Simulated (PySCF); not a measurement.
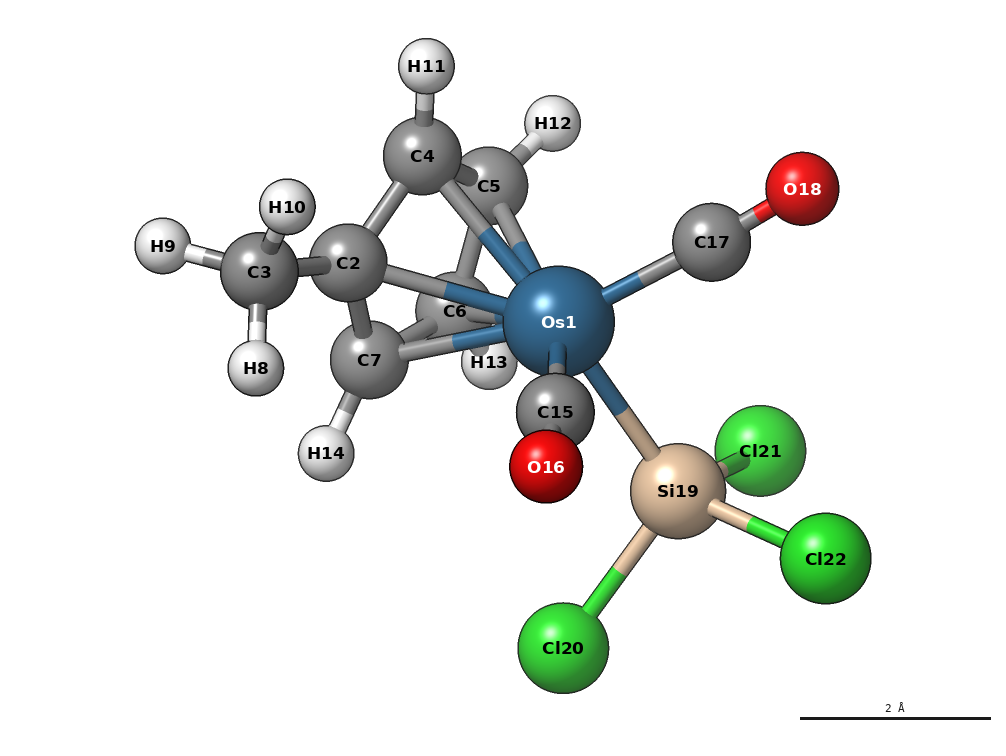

Numbered structure. Charge 0, singlet. Computed geometry: PBE0-D3(BJ)/def2-SVP optimisation. No frequency run is at hand to confirm it as a minimum.

Give these bond angles: Os1–C2–C3, Os1–C5–C6, Os1–C5–H12, Os1–Si19–Cl20, Os1–Si19–Cl22, C2–Os1–C5, C2–Os1–C7, C5–Os1–C17, C5–C4–H11, C6–Os1–C17, C17–Os1–Si19, Cl20–Si19–Cl21.

```csv
angle,degrees
Os1–C2–C3,125.4
Os1–C5–C6,71.7
Os1–C5–H12,122.3
Os1–Si19–Cl20,111.0
Os1–Si19–Cl22,116.7
C2–Os1–C5,60.8
C2–Os1–C7,36.5
C5–Os1–C17,100.5
C5–C4–H11,126.1
C6–Os1–C17,128.3
C17–Os1–Si19,88.7
Cl20–Si19–Cl21,104.0
```

Timing: the PBE0-D3(BJ)/def2-SVP geometry optimisation behind this took 32 min of wall time on 2 threads of Intel Xeon Platinum 8259CL. Shared host.
